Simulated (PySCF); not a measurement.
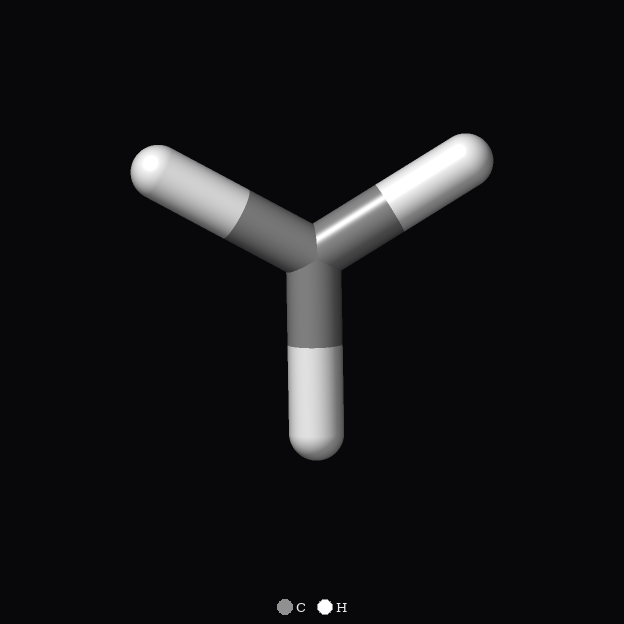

The picture shows a molecular structure as a stick model. Every bond is drawn as one stick, whatever its order.

The species has charge +1 and is a spin singlet. Computed geometry: PBE0-D3(BJ)/def2-SVP optimisation. No frequency run is at hand to confirm it as a minimum.

Give the formula.

Answer. CH₃⁺, 4 atoms: 1 carbon and 3 hydrogen.

Count the bonded pairs by element.

Answer. 3 C–H.

Run time: the PBE0-D3(BJ)/def2-SVP geometry optimisation behind this (4 atoms in its input) needed 0.8 s of wall time on one thread (processor not recorded).
